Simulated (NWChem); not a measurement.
## Single-point calculation of ZnH2S

ZnH2S, computed with r2SCAN/cc-pVDZ, RKS, dispersion D3(BJ) (NWChem 7.3.0).

The run did not end well.

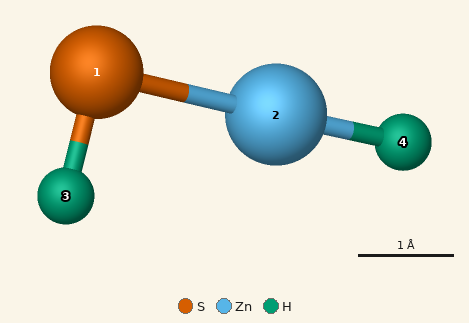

Figure 1. The input geometry (ball-and-stick view, seen at a tilt; atoms are numbered from 1 in the order of the input). Sticks mark near contacts.

## Input file
```
START a
memory total 2200 mb

GEOMETRY units angstrom noautosym nocenter noautoz
  S    -2.200750    1.783810   -2.122970
  Zn   -2.467440    1.222340   -0.041520
  H    -3.526160    1.827970   -2.347050
  H    -2.632350    0.826120    1.428630
  bqAl    -0.000170     0.000250    -0.000030
  bqH      0.619320     0.685950     1.288680
  bqH     -1.354680    -0.816950     0.110180
  bqH      0.735520     0.130750    -1.398820
END

BASIS spherical bse
  S library cc-pVDZ
  Zn library cc-pVDZ
  H library cc-pVDZ
  bqAl library Al cc-pVDZ
  bqH library H cc-pVDZ
END

DFT
  xc r2scan
  disp vdw 4
  grid fine
  convergence energy 1e-08
  maxiter 100
  mulliken
  noprint "final vectors analysis"
END

TASK dft energy
```

Run as:
```bash
nwchem a.nw > a.out
```

## Log
```
Northwest Computational Chemistry Package (NWChem) 7.3.0
             --------------------------------------------------------

           Job information
           ---------------

    nwchem branch   = 7.3.0
    use scalapack   = T
    input           = a.nw
    prefix          = a.
    data base       = ./a.db
    status          = startup
    nproc           =        1

           Memory information
           ------------------

    heap     =     72089594 doubles =      550.0 Mbytes
    stack    =     72089599 doubles =      550.0 Mbytes
    global   =    144179200 doubles =     1100.0 Mbytes (distinct from heap & stack)
    total    =    288358393 doubles =     2200.0 Mbytes
    verify   = yes
    hardfail = no

           Directory information
           ---------------------

  0 permanent = .
  0 scratch   = .

                                NWChem Input Module
                                -------------------

 Scaling coordinates for geometry "geometry" by  1.889725989
 (inverse scale =  0.529177249)

                             Geometry "geometry" -> ""
                             -------------------------

 Output coordinates in angstroms (scale by  1.889725989 to convert to a.u.)

  No.       Tag          Charge          X              Y              Z
 ---- ---------------- ---------- -------------- -------------- --------------
    1 S                   16.0000    -2.20075000     1.78381000    -2.12297000
    2 Zn                  30.0000    -2.46744000     1.22234000    -0.04152000
    3 H                    1.0000    -3.52616000     1.82797000    -2.34705000
    4 H                    1.0000    -2.63235000     0.82612000     1.42863000
    5 bqAl                 0.0000    -0.00017000     0.00025000    -0.00003000
    6 bqH                  0.0000     0.61932000     0.68595000     1.28868000
    7 bqH                  0.0000    -1.35468000    -0.81695000     0.11018000
    8 bqH                  0.0000     0.73552000     0.13075000    -1.39882000

      Atomic Mass
      -----------

      S                 31.972070
      Zn                63.929100
      H                  1.007825

 Effective nuclear repulsion energy (a.u.)     142.0958049637

            Nuclear Dipole moment (a.u.)
            ----------------------------
        X                 Y               Z
 ---------------- ---------------- ----------------
  -218.0624927057   128.2467266465   -68.2787101454

            XYZ format geometry
            -------------------
     8
 geometry
 S                    -2.20075000     1.78381000    -2.12297000
 Zn                   -2.46744000     1.22234000    -0.04152000
 H                    -3.52616000     1.82797000    -2.34705000
 H                    -2.63235000     0.82612000     1.42863000
 bqAl                 -0.00017000     0.00025000    -0.00003000
 bqH                   0.61932000     0.68595000     1.28868000
 bqH                  -1.35468000    -0.81695000     0.11018000
 bqH                   0.73552000     0.13075000    -1.39882000

 ==============================================================================
                                internuclear distances
 ------------------------------------------------------------------------------
       center one      |      center two      | atomic units |  angstroms
 ------------------------------------------------------------------------------
    2 Zn               |   1 S                |     4.10502  |     2.17228
    3 H                |   1 S                |     2.54158  |     1.34494
    4 H                |   2 Zn               |     2.89414  |     1.53151
    5 bqAl             |   2 Zn               |     5.20366  |     2.75366
    6 bqH              |   2 Zn               |     6.43208  |     3.40371
    6 bqH              |   5 bqAl             |     2.99671  |     1.58579
    7 bqH              |   2 Zn               |     4.39943  |     2.32808
    7 bqH              |   4 H                |     4.65595  |     2.46382
    7 bqH              |   5 bqAl             |     2.99667  |     1.58577
    7 bqH              |   6 bqH              |     5.19047  |     2.74668
    8 bqH              |   5 bqAl             |     2.99680  |     1.58584
    8 bqH              |   6 bqH              |     5.19053  |     2.74671
    8 bqH              |   7 bqH              |     5.19044  |     2.74666
 ------------------------------------------------------------------------------
                         number of included internuclear distances:         13
 ==============================================================================

 ==============================================================================
                                 internuclear angles
 ------------------------------------------------------------------------------
        center 1       |       center 2       |       center 3       |  degrees
 ------------------------------------------------------------------------------
    2 Zn               |   1 S                |   3 H                |    92.70
    1 S                |   2 Zn               |   4 H                |   179.13
    1 S                |   2 Zn               |   5 bqAl             |    91.10
    1 S                |   2 Zn               |   6 bqH              |   107.69
    1 S                |   2 Zn               |   7 bqH              |   103.31
    4 H                |   2 Zn               |   5 bqAl             |    88.12
    4 H                |   2 Zn               |   6 bqH              |    71.44
    4 H                |   2 Zn               |   7 bqH              |    76.25
    2 Zn               |   5 bqAl             |   6 bqH              |    99.81
    2 Zn               |   7 bqH              |   5 bqAl             |    87.27
    2 Zn               |   7 bqH              |   6 bqH              |    83.81
    4 H                |   2 Zn               |   7 bqH              |    76.25
    2 Zn               |   5 bqAl             |   6 bqH              |    99.81
    5 bqAl             |   7 bqH              |   2 Zn               |    87.27
    2 Zn               |   5 bqAl             |   8 bqH              |   111.46
    6 bqH              |   5 bqAl             |   7 bqH              |   120.00
    6 bqH              |   5 bqAl             |   8 bqH              |   120.00
    7 bqH              |   5 bqAl             |   8 bqH              |   120.00
    6 bqH              |   5 bqAl             |   2 Zn               |    99.81
    6 bqH              |   7 bqH              |   2 Zn               |    83.81
    2 Zn               |   6 bqH              |   8 bqH              |    71.81
    6 bqH              |   5 bqAl             |   7 bqH              |   120.00
    6 bqH              |   5 bqAl             |   8 bqH              |   120.00
    6 bqH              |   7 bqH              |   8 bqH              |    60.00
    7 bqH              |   2 Zn               |   4 H                |    76.25
    2 Zn               |   7 bqH              |   5 bqAl             |    87.27
    2 Zn               |   7 bqH              |   6 bqH              |    83.81
    2 Zn               |   7 bqH              |   8 bqH              |    91.47
    4 H                |   7 bqH              |   5 bqAl             |    97.84
    4 H                |   7 bqH              |   6 bqH              |    77.18
    4 H                |   7 bqH              |   8 bqH              |   117.29
    7 bqH              |   5 bqAl             |   6 bqH              |   120.00
    7 bqH              |   5 bqAl             |   8 bqH              |   120.00
    6 bqH              |   7 bqH              |   8 bqH              |    60.00
    8 bqH              |   5 bqAl             |   6 bqH              |   120.00
    8 bqH              |   5 bqAl             |   7 bqH              |   120.00
    8 bqH              |   7 bqH              |   6 bqH              |    60.00
 ------------------------------------------------------------------------------
                            number of included internuclear angles:         37
 ==============================================================================

                      Basis "ao basis" -> "" (spherical)
                      -----
  [basis functions not shown]

 Summary of "ao basis" -> "" (spherical)
 ------------------------------------------------------------------------------
       Tag                 Description            Shells   Functions and Types
 ---------------- ------------------------------  ------  ---------------------
 S                          cc-pVDZ                  8       18   4s3p1d
 Zn                         cc-pVDZ                 15       43   6s5p3d1f
 H                          cc-pVDZ                  3        5   2s1p
 bqAl                       cc-pVDZ                  8       18   4s3p1d
 bqH                        cc-pVDZ                  3        5   2s1p

                                 NWChem DFT Module
                                 -----------------

 Summary of "ao basis" -> "ao basis" (spherical)
 ------------------------------------------------------------------------------
       Tag                 Description            Shells   Functions and Types
 ---------------- ------------------------------  ------  ---------------------
 S                          cc-pVDZ                  8       18   4s3p1d
 Zn                         cc-pVDZ                 15       43   6s5p3d1f
 H                          cc-pVDZ                  3        5   2s1p
 bqAl                       cc-pVDZ                  8       18   4s3p1d
 bqH                        cc-pVDZ                  3        5   2s1p

  Caching 1-el integrals
  itol2e modified to match energy
  convergence criterion.
  tol_rho modified to match energy
  convergence criterion.

            General Information
            -------------------
          SCF calculation type: DFT
          Wavefunction type:  closed shell.
          No. of atoms     :     8
          No. of electrons :    48
           Alpha electrons :    24
            Beta electrons :    24
          Charge           :     0
          Spin multiplicity:     1
          Use of symmetry is: off; symmetry adaption is: off
          Maximum number of iterations: 100
          AO basis - number of functions:   104
                     number of shells:    46
          Convergence on energy requested:  1.00D-08
          Convergence on density requested:  1.00D-05
          Convergence on gradient requested:  5.00D-04

              XC Information
              --------------
                      r^2SCAN Method XC Functional
               r^2SCAN metaGGA Exchange Functional  1.000
                     r^2SCAN Correlation Potential  1.000

             Grid Information
             ----------------
          Grid used for XC integration:  fine
          Radial quadrature: Mura-Knowles
          Angular quadrature: Lebedev.
          Tag              B.-S. Rad. Rad. Pts. Rad. Cut. Ang. Pts.
          ---              ---------- --------- --------- ---------
          S                   1.00      123          12.0       770
          Zn                  1.35      140          12.0       974
          H                   0.35       60          13.0       590
          bqAl                1.25      123          12.0       770
          bqH                 0.35       60          13.0       590
          Grid pruning is: on
          Number of quadrature shells:   686
          Spatial weights used:  Erf1

          Convergence Information
          -----------------------
          Convergence aids based upon iterative change in
          total energy or number of iterations.
          Levelshifting, if invoked, occurs when the
          HOMO/LUMO gap drops below (HL_TOL):  1.00D-02
          DIIS, if invoked, will attempt to extrapolate
          using up to (NFOCK): 10 stored Fock matrices.

                    Damping( 0%)  Levelshifting(0.5)       DIIS
                  --------------- ------------------- ---------------
          dE  on:    start            ASAP                start
          dE off:    2 iters        100 iters           100 iters

      Screening Tolerance Information
      -------------------------------
          Density screening/tol_rho:  1.00D-11
          AO Gaussian exp screening on grid/accAOfunc:  18
          CD Gaussian exp screening on grid/accCDfunc:  20
          XC Gaussian exp screening on grid/accXCfunc:  20
          Schwarz screening/accCoul:  1.00D-09

      Dispersion Parameters
      ---------------------

           DFT-D3BJ Model
          s6 scale factor  :        1.000000000000
          s8 scale factor  :        0.789813450000
          a1 parameter     :        0.494840010000
          a2 parameter     :        5.730836868286
              vdW contrib  :       -0.000574947038

      Superposition of Atomic Density Guess
      -------------------------------------

 Sum of atomic energies:       -2176.32277033

      Non-variational initial energy
      ------------------------------

 Total energy =   -2176.704226
 1-e energy   =   -3317.978859
 2-e energy   =     999.178828
 HOMO         =      -0.323546
 LUMO         =       0.021072

   Time after variat. SCF:     64.1

     ---------------------------------------------
      Total Density - Mulliken Population Analysis
     ---------------------------------------------

    Atom       Charge   Shell Charges
 -----------   ------   -------------------------------------------------------
    1 S   16    16.66   2.00  2.01  0.93  0.88  6.00  2.48  2.33  0.03
    2 Zn  30    29.42   2.00  2.00  2.00  0.00  0.95  0.12  6.00  6.00  0.15  0.13  0.08  9.54 -0.00  0.45  0.00
    3 H    1     0.79   0.57  0.18  0.03
    4 H    1     1.15   0.65  0.49  0.01
    5 X    0    -0.02   0.00  0.00  0.00 -0.01 -0.00 -0.00 -0.01 -0.00
    6 X    0     0.00  -0.00  0.00  0.00
    7 X    0    -0.00  -0.00 -0.00 -0.00
    8 X    0     0.00   0.00  0.00  0.00
   Time prior to 1st pass:     64.1

 Grid_pts file          = ./a.gridpts.0
 Record size in doubles =  12289        No. of grid_pts per rec  =   3070
 Max. records in memory =    241        Max. recs in file   = *********

           Memory utilization after 1st SCF pass:
           Heap Space remaining (MW):       35.56            35563418
          Stack Space remaining (MW):       72.09            72088836

   convergence    iter        energy       DeltaE   RMS-Dens  Diis-err    time
 ---------------- ----- ----------------- --------- --------- ---------  ------
 d= 0,ls=0.0,diis     1  -2178.7630662443 -2.32D+03  8.70D-03  4.10D-01   110.1
 d= 0,ls=0.0,diis     2  -2178.7681111199 -5.04D-03  6.58D-03  2.16D-01   157.3
 d= 0,ls=0.0,diis     3  -2178.7967145479 -2.86D-02  2.27D-03  6.94D-02   203.7
 d= 0,ls=0.0,diis     4  -2178.8091925952 -1.25D-02  4.51D-04  1.10D-02   250.1
```

## What the run reported

```tsv
quantity	value
outcome	stopped at the time limit
basis functions	104
hardware	1 thread of Intel Xeon (Sapphire Rapids), 16 GiB of memory available, shared host
wall time	4.3 min
peak memory	0.17 GiB
```

## What went wrong

The run was cut off by its time limit, so the output is incomplete.
